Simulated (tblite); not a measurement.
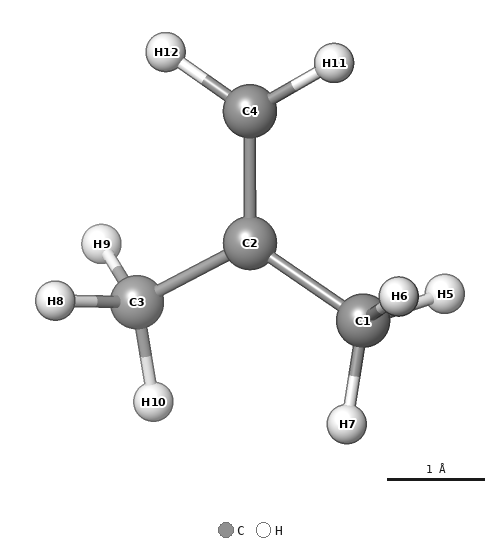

*The structure (ball-and-stick view, seen at a tilt; atoms are numbered from 1 in the order of the input).*

Frequency calculation, with input and output: C4H8 (charge +1)

System: C4H8, charge +1, multiplicity 2.
Method: GFN2-xTB harmonic vibrations, gas phase (tblite 0.8.0).

## Input file
```
{"job": {"kind": "ir", "xc": "GFN2-xTB", "basis": "xTB"}, "charge": 1, "multiplicity": 2}
C     -0.327644    -1.285554    -0.588599
C      0.155003     0.016931    -0.131807
C     -0.501983     1.254082    -0.551132
C      1.253650     0.080168     0.713159
H      0.411259    -1.726007    -1.273813
H     -0.367386    -2.011285     0.230131
H     -1.283309    -1.231422    -1.103546
H     -1.004522     1.709038     0.314844
H      0.225290     2.018533    -0.843245
H     -1.239167     1.102754    -1.335322
H      1.806292    -0.806184     0.988872
H      1.595883     1.018026     1.125979
```

The first line tells a small driver script what to run in tblite; the rest is the geometry in Å.

Run on 1 CPU thread, shared host.

Launch command:
```bash
OMP_NUM_THREADS=1 python <driver script> task.json out
```

## What the program printed
```
mode    cm-1     km/mol
  1     -53.6      5.05
  2      81.2     24.79
  3     246.5      4.11
  4     396.0      2.66
  5     408.7      1.10
  6     427.9     20.87
  7     757.2      0.01
  8     852.5     10.37
  9     885.0      0.29
 10     912.0     18.55
 11     976.5     56.39
 12    1003.1      1.62
 13    1027.4     27.94
 14    1273.6    700.77
 15    1296.5     12.04
 16    1308.7     45.59
 17    1309.6     20.95
 18    1311.2     25.47
 19    1342.9     14.44
 20    1426.1     21.63
 21    1434.4     16.46
 22    1478.3      0.81
 23    2885.4    118.71
 24    2886.3      4.88
 25    2960.2    143.40
 26    2967.3      3.21
 27    3061.7      8.67
 28    3066.3      5.91
 29    3073.0     24.81
 30    3112.5      7.74
ZPE 264.503  H(298)-E 283.467  G(298)-E 190.049 kJ/mol  S 313.33 J/(mol K)
```

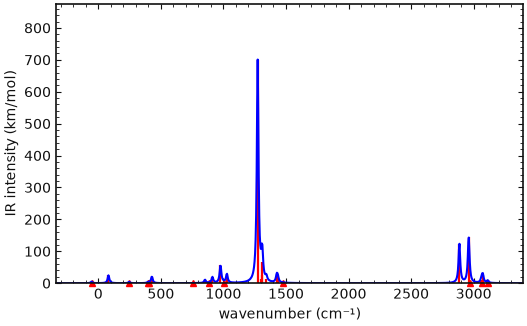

*Harmonic infrared spectrum, unscaled: sticks (degenerate modes added up, dark ones marked on the axis) with a Lorentzian envelope of 16 cm⁻¹ full width, scaled to the tallest stick; imaginary modes are drawn at negative wavenumbers.*

30 modes from 54i to 3112 cm⁻¹, 1 imaginary beyond 8i (54i cm⁻¹): not a clean minimum; so soft a mode can be a shallow saddle, an incomplete relaxation or noise of the force constants. The strongest line is at 1274 cm⁻¹ (701 km/mol).

## Key numbers

```tsv
quantity	value
outcome	converged
total energy	−329.4815 eV
zero-point energy	63.2180 kcal/mol
peak memory	0.61 GiB
```

The GFN2-xTB harmonic vibrations run behind this (12 atoms in its input) needed 0.16 s on one thread of Arm Neoverse V2. The machine was shared with other jobs.
